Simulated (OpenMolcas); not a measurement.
# A workflow on HNO2 (nitrous acid)

Aim: the energy (UHF/STO-3G), then the energy (CASSCF(4,4)/STO-3G), then the energy (CASPT2(4,4)/STO-3G), then a single-point energy (SC-NEVPT2(4,4)/STO-3G), then the energy (MRCI(4,4)/STO-3G) of HNO2 (nitrous acid). 

The results are computed with OpenMolcas 26.06.

2 further runs of the same task are left out: 1 for a known fault of the program, 1 that didn't finish.

### 1 The structure to begin with

HNO2: 4 atoms, total charge 0, spin state singlet. SMILES: `O=NO`. The N2–O3 distance was set to 2.096 Å, away from the relaxed value. At this shape a bond of the SMILES string is far longer than usual.

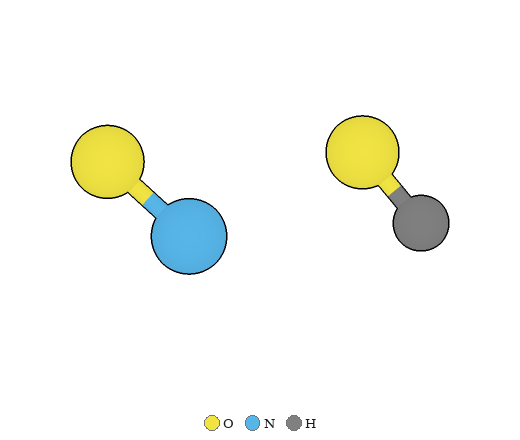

The structure, seen from a chosen angle (oxygen yellow, nitrogen blue, hydrogen grey).

### 2 A single-point energy at UHF/STO-3G (run 1)

step1.inp reads:

```
&gateway
  baslib = $CurrDir
  coord
  4
  angstrom
  O        0.755042      -0.379791       1.872260
  N        0.661542      -0.846421       0.812370
  O       -0.362650       0.434660      -0.492650
  H       -0.371140      -0.062490      -1.321980
  basis = STO-3G
  group = NoSym

&seward

&scf
  uhf
  scramble = 0.25
  prorbitals = 1 1
```

The basis set STO-3G is read from a file made from the Basis Set Exchange's data (not shown).

Launch:

```console
$ export MOLCAS_MEM=1860
$ pymolcas step1.inp > step1.log
```

Standard output, cut to the lines that bear on the results:

```text
--- Start Module: gateway ---
[...]
--- Stop Module: gateway /rc=_RC_ALL_IS_WELL_ ---
--- Start Module: seward ---
[...]
      Basis functions           16
--- Stop Module: seward /rc=_RC_ALL_IS_WELL_ ---
--- Start Module: scf ---
[...]
       Convergence after  45 Iterations
[...]
::    Total SCF energy                               -201.8936142197
[...]
      Total spin, S                                     0.7059638499
[...]
      Total electronic charge=   24.000000
      Total            charge=   -0.000000
[...]
      Dipole Moment (debye):
      Origin of the operator (angstrom)=    0.3227   -0.2348    0.6832
                   X=  3.5403E-02               Y= -5.7396E-01               Z= -8.0951E-01           Total=  9.9297E-01
      Quadrupole Moment (debye*angstrom):
[...]
--- Stop Module: scf /rc=_RC_ALL_IS_WELL_ ---
[...]
```

Run time: 2.5 s. Hardware: 1 thread of Arm Neoverse V1, shared host; peak memory 0.37 GiB.

### 3 A single-point energy at CASSCF(4,4)/STO-3G (run 2)

step2.inp reads:

```
* HNO2 CASSCF

&gateway
 baslib
 $CurrDir
 coord
 4
 angstrom
 O        0.755042      -0.379791       1.872260
 N        0.661542      -0.846421       0.812370
 O       -0.362650       0.434660      -0.492650
 H       -0.371140      -0.062490      -1.321980
 basis
 STO-3G
 group
 NoSym

&seward

&rasscf
 fileorb
 $CurrDir/step1.UnaOrb
 spin
 1
 nactel
 4 0 0
 inactive
 10
 ras2
 4
 orblisting
 Nothing
```

The basis set STO-3G is read from a file made from the Basis Set Exchange's data (not shown).

Launch:

```console
$ export MOLCAS_MEM=1860
$ pymolcas step2.inp > step2.log
```

Standard output, cut to the lines that bear on the results:

```text
--- Start Module: gateway ---
[...]
--- Stop Module: gateway /rc=_RC_ALL_IS_WELL_ ---
--- Start Module: seward ---
[...]
      Basis functions           16
--- Stop Module: seward /rc=_RC_ALL_IS_WELL_ ---
--- Start Module: rasscf ---
[...]
      Number of active orbitals                  4
[...]
      Spin quantum number                      0.0
[...]
      Active orbitals                            4
[...]
      Number of CSFs                            20
[...]
      Number of root(s) required                 1
[...]
      Convergence after 16 iterations
[...]
      printout of CI-coefficients larger than  0.05 for root  1
      energy=    -201.954570
      conf/sym  1111     Coeff  Weight
             1  2200  -0.83809 0.70239
             6  2020   0.48406 0.23432
            14  0202   0.21369 0.04566
            20  0022  -0.12271 0.01506
      Natural orbitals and occupation numbers for root  1
      sym 1:   1.875997   1.498653   0.501330   0.124020
      ************************************************************************************************************************
      *                                                    Final results                                                     *
[...]
::    RASSCF root number  1 Total energy:   -201.95456953
[...]
      Total electronic charge=   24.000000
      Total            charge=   -0.000000
[...]
      Dipole Moment (debye):
      Origin of the operator (angstrom)=    0.3227   -0.2348    0.6832
                   X=  7.1257E-02               Y= -5.6489E-01               Z= -6.7601E-01           Total=  8.8384E-01
      Quadrupole Moment (debye*angstrom):
[...]
--- Stop Module: rasscf /rc=_RC_ALL_IS_WELL_ ---
[...]
```

Run time: 1.9 s. Hardware: 1 thread of Arm Neoverse V1, shared host; peak memory 0.37 GiB.

### 4 The energy at CASPT2(4,4)/STO-3G (run 3)

step3.input reads:

```
&gateway
 baslib=$CurrDir
 coord
 4
 angstrom
 O        0.755042      -0.379791       1.872260
 N        0.661542      -0.846421       0.812370
 O       -0.362650       0.434660      -0.492650
 H       -0.371140      -0.062490      -1.321980
 basis=STO-3G
 group=NoSym

&seward

&rasscf
 fileorb=$CurrDir/step2.RasOrb
 spin=1
 nactel=4 0 0
 inactive=10
 ras2=4
 orblisting=Nothing

&caspt2
 imaginary=0.1
 frozen=3
```

The basis set STO-3G is read from a file made from the Basis Set Exchange's data (not shown).

Launch:

```console
$ export MOLCAS_MEM=1860
$ pymolcas step3.input > step3.log
```

Standard output, cut to the lines that bear on the results:

```text
--- Start Module: gateway ---
[...]
--- Stop Module: gateway /rc=_RC_ALL_IS_WELL_ ---
[...]
      Basis functions           16
[...]
--- Start Module: rasscf ---
[...]
      Number of active orbitals                  4
[...]
      Spin quantum number                      0.0
[...]
      Active orbitals                            4
[...]
      Number of CSFs                            20
[...]
      Number of root(s) required                 1
[...]
      Convergence after  4 iterations
[...]
      printout of CI-coefficients larger than  0.05 for root  1
      energy=    -201.954570
      conf/sym  1111     Coeff  Weight
             1  2200  -0.83809 0.70239
             6  2020   0.48407 0.23432
            14  0202   0.21369 0.04566
            20  0022  -0.12271 0.01506
      Natural orbitals and occupation numbers for root  1
      sym 1:   1.875998   1.498648   0.501335   0.124019
      ************************************************************************************************************************
      *                                                    Final results                                                     *
[...]
::    RASSCF root number  1 Total energy:   -201.95456953
[...]
      Total electronic charge=   24.000000
      Total            charge=   -0.000000
[...]
      Dipole Moment (debye):
      Origin of the operator (angstrom)=    0.3227   -0.2348    0.6832
                   X=  7.1306E-02               Y= -5.6493E-01               Z= -6.7591E-01           Total=  8.8379E-01
      Quadrupole Moment (debye*angstrom):
[...]
--- Stop Module: rasscf /rc=_RC_ALL_IS_WELL_ ---
--- Start Module: caspt2 ---
[...]
 ###    WARNING: User changed nr of frozen orbitals.                         ###
 ###############################################################################
[...]
      E2 (Variational):          -0.0857865096
      Total energy:            -202.0403560441
[...]
      Reference weight:           0.96215
[...]
::    CASPT2 Root  1     Total energy:   -202.04035604
[...]
--- Stop Module: caspt2 /rc=_RC_ALL_IS_WELL_ ---
[...]
```

Wall time 1.8 s (1 thread of Arm Neoverse V1, shared host); peak memory 0.37 GiB.

### 5 The energy at SC-NEVPT2(4,4)/STO-3G (run 4)

step4.input reads:

```
* HNO2 NEVPT2
>>> EXPORT MOLCAS_PRINT=2
&GATEWAY
BasLib=$CurrDir
Coord
4
angstrom
O        0.755042      -0.379791       1.872260
N        0.661542      -0.846421       0.812370
O       -0.362650       0.434660      -0.492650
H       -0.371140      -0.062490      -1.321980
Basis=STO-3G
Group=NoSym
&SEWARD
&RASSCF
FileOrb=$CurrDir/step2.RasOrb
Spin=1
Nactel=4 0 0
Inactive=10
Ras2=4
OrbListing=Nothing
&CASPT2
SC-NEVPT2
Frozen=3
```

The basis set STO-3G is read from a file made from the Basis Set Exchange's data (not shown).

Launch:

```console
$ export MOLCAS_MEM=1860
$ pymolcas step4.input > step4.log
```

Standard output, cut to the lines that bear on the results:

```text
--- Start Module: gateway ---
[...]
--- Stop Module: gateway /rc=_RC_ALL_IS_WELL_ ---
[...]
      Basis functions           16
[...]
--- Start Module: rasscf ---
[...]
      Number of active orbitals                  4
[...]
      Spin quantum number                      0.0
[...]
      Active orbitals                            4
[...]
      Number of CSFs                            20
[...]
      Number of root(s) required                 1
[...]
      Convergence after  4 iterations
[...]
      printout of CI-coefficients larger than  0.05 for root  1
      energy=    -201.954570
      conf/sym  1111     Coeff  Weight
             1  2200  -0.83809 0.70239
             6  2020   0.48407 0.23432
            14  0202   0.21369 0.04566
            20  0022  -0.12271 0.01506
      Natural orbitals and occupation numbers for root  1
      sym 1:   1.875998   1.498648   0.501335   0.124019
      ************************************************************************************************************************
      *                                                    Final results                                                     *
[...]
::    RASSCF root number  1 Total energy:   -201.95456953
[...]
      Total electronic charge=   24.000000
      Total            charge=   -0.000000
[...]
      Dipole Moment (debye):
      Origin of the operator (angstrom)=    0.3227   -0.2348    0.6832
                   X=  7.1306E-02               Y= -5.6493E-01               Z= -6.7591E-01           Total=  8.8379E-01
      Quadrupole Moment (debye*angstrom):
[...]
--- Stop Module: rasscf /rc=_RC_ALL_IS_WELL_ ---
--- Start Module: caspt2 ---
[...]
 ###    WARNING: User changed nr of frozen orbitals.                         ###
 ###############################################################################
[...]
      E2 (Variational):          -0.0829681966
[...]
      E2 (Variational):          -0.0825733232
      Total energy:            -202.0371428577
[...]
      Reference weight:           0.96553
[...]
::    SC-NEVPT2 Root  1     Total energy:   -202.03714286
[...]
--- Stop Module: caspt2 /rc=_RC_ALL_IS_WELL_ ---
[...]
```

Wall time 1.8 s (1 thread of Arm Neoverse V1, shared host); peak memory 0.37 GiB.

### 6 The energy at MRCI(4,4)/STO-3G (run 5)

step5.inp reads:

```
* HNO2 MRCI

&GATEWAY
 BasLib=$CurrDir
 Coord
 4
 angstrom
 O        0.755042      -0.379791       1.872260
 N        0.661542      -0.846421       0.812370
 O       -0.362650       0.434660      -0.492650
 H       -0.371140      -0.062490      -1.321980
 Basis=STO-3G
 Group=NoSym

&SEWARD

&RASSCF
 FileOrb=$CurrDir/step2.RasOrb
 Spin=1
 Nactel=4 0 0
 Inactive=10
 Ras2=4
 OrbListing=Nothing

&MOTRA
 LumOrb
 Frozen=3

&GUGA
 Electrons=18
 Spin=1
 Inactive=7
 Active=4
 CIAll=1

&MRCI
 SDCI
```

The basis set STO-3G is read from a file made from the Basis Set Exchange's data (not shown).

Launch:

```console
$ export MOLCAS_MEM=1860
$ pymolcas step5.inp > step5.log
```

Standard output, cut to the lines that bear on the results:

```text
--- Start Module: gateway ---
[...]
--- Stop Module: gateway /rc=_RC_ALL_IS_WELL_ ---
[...]
      Basis functions           16
[...]
      Number of active orbitals                  4
[...]
      Spin quantum number                      0.0
[...]
      Active orbitals                            4
[...]
      Number of CSFs                            20
[...]
      Number of root(s) required                 1
[...]
      Convergence after  4 iterations
[...]
      printout of CI-coefficients larger than  0.05 for root  1
      energy=    -201.954570
      conf/sym  1111     Coeff  Weight
             1  2200  -0.83809 0.70239
             6  2020   0.48407 0.23432
            14  0202   0.21369 0.04566
            20  0022  -0.12271 0.01506
      Natural orbitals and occupation numbers for root  1
      sym 1:   1.875998   1.498648   0.501335   0.124019
      ************************************************************************************************************************
      *                                                    Final results                                                     *
[...]
::    RASSCF root number  1 Total energy:   -201.95456953
[...]
      Dipole Moment (debye):
      Origin of the operator (angstrom)=    0.3227   -0.2348    0.6832
                   X=  7.1306E-02               Y= -5.6493E-01               Z= -6.7591E-01           Total=  8.8379E-01
      Quadrupole Moment (debye*angstrom):
[...]
      *** WARNING: Default frozen orbitals is overwritten by user input.
      *** Default values:   3
[...]
--- Start Module: guga ---
[...]
--- Stop Module: guga /rc=_RC_ALL_IS_WELL_ ---
--- Start Module: mrci ---
[...]
       (But an ACPF correction will be computed)
       USE THE DEFAULT ACPF G-VALUE GFAC=  0.11111111111111110
[...]
                      CI ENERGY:  -202.06014724
[...]
                ACPF CORRECTION:    -0.00735942
[...]
      Total electronic charge=   24.000000
      Total            charge=    0.000000
[...]
     ACPF CORRECTION:     -0.00735942
[...]
  CI State   1     Total energy:   -202.06014724     QDav:     -0.00835213     QACPF:     -0.00735942
[...]
--- Stop Module: mrci /rc=_RC_ALL_IS_WELL_ ---
[...]
```

It took 3.6 s on 1 thread of Arm Neoverse V1, shared host; peak memory 0.37 GiB.

### 7 Outcome

| quantity | value |
| --- | --- |
| run 1, UHF/STO-3G: total energy | -201.89361 Eh |
| run 1, UHF/STO-3G: dipole moment | 0.99 D |
| run 1, UHF/STO-3G: HOMO energy | -8.61 eV |
| run 1, UHF/STO-3G: LUMO energy | 6.93 eV |
| run 1, UHF/STO-3G: HOMO–LUMO gap | 15.54 eV |
| run 1, UHF/STO-3G: ⟨S²⟩ | 1.204 |
| run 2, CASSCF(4,4)/STO-3G: total energy | -201.95457 Eh |
| run 2, CASSCF(4,4)/STO-3G: dipole moment (CASSCF density) | 0.88 D |
| run 3, CASPT2(4,4)/STO-3G: total energy | -202.04036 Eh |
| run 3, CASPT2(4,4)/STO-3G: dipole moment (CASSCF density) | 0.88 D |
| run 4, SC-NEVPT2(4,4)/STO-3G: total energy | -202.03714 Eh |
| run 4, SC-NEVPT2(4,4)/STO-3G: dipole moment (CASSCF density) | 0.88 D |
| run 5, MRCI(4,4)/STO-3G: total energy | -202.06015 Eh |
| run 5, MRCI(4,4)/STO-3G: dipole moment (CASSCF density) | 0.88 D |

What this shows: ⟨S²⟩ (run 1, UHF/STO-3G) is 1.20 where a pure singlet has 0.00: the reference is spin-contaminated. Mulliken charges (run 2, CASSCF(4,4)/STO-3G) run from -0.18 on O3 to +0.17 on H4; they depend strongly on the basis. Mulliken charges (run 3, CASPT2(4,4)/STO-3G) of the CASSCF density run from -0.18 on O3 to +0.17 on H4; they depend strongly on the basis. Mulliken charges (run 4, SC-NEVPT2(4,4)/STO-3G) of the CASSCF density run from -0.18 on O3 to +0.17 on H4.
